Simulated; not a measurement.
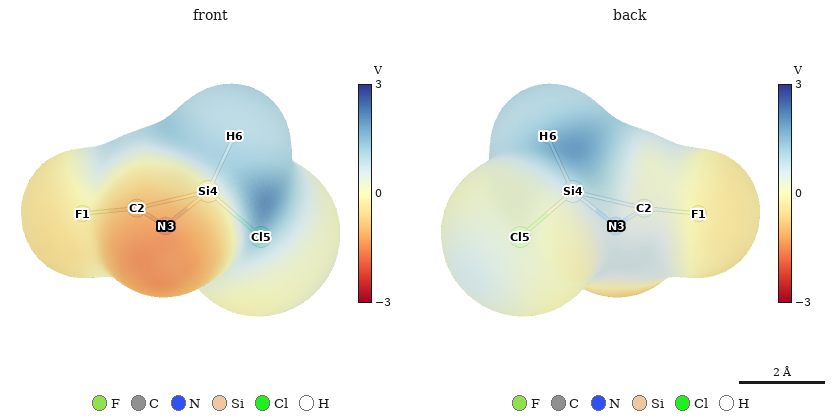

CHClFNSi (SMILES FC1=N[SiH]1Cl). The electrostatic potential painted on the density surface at 0.002 e/bohr³, seen from the front and from behind; the colour scale runs from red (negative) to blue (positive).

Geometry: PBE0-D4/def2-TZVP.

All numbers below come from an electronic-structure code, RKS PBE0-D4/def2-TZVPP.

The calculation's input:

```
crystal:
  periodic: [false, false, false]
  atoms:
    - {symbol: F, position_ang: [0.158303, -2.281341, -0.638720]}
    - {symbol: C, position_ang: [0.216569, -1.043678, -0.212130]}
    - {symbol: N, position_ang: [1.240339, -0.391707, 0.161046]}
    - {symbol: Si, position_ang: [-0.233891, 0.593228, 0.234784]}
    - {symbol: Cl, position_ang: [-0.525653, 2.070235, -1.116453]}
    - {symbol: H, position_ang: [-0.813568, 0.989362, 1.525374]}
basis:
  gaussian: {orbitals: def2-TZVPP}
hamiltonian: {xc: pbe0, dispersion: d4}
output: {orbitals: {seedname: orbitals}}
```

Launched as:

```sh
dft run in.yaml --threads 2 --pin off --events-out ev --progress --plain --max-ram 4352MiB
```

Where is the surface potential most negative and most positive?

The most negative region (about −1.5 V) lies over N3, the most positive (about +2.1 V) over Si4. Cl5 shows a σ-hole: about +0.6 V at the tip opposite its bond, against about +0.1 V on its flanks. N3 is a likely acceptor of a hydrogen bond.

A run of the PBE0-D4/def2-TZVPP single point behind this (6 atoms in its input) needed 3.7 s (wall time) on 2 threads of Arm Neoverse V1. The host was shared, and the program was a development build.
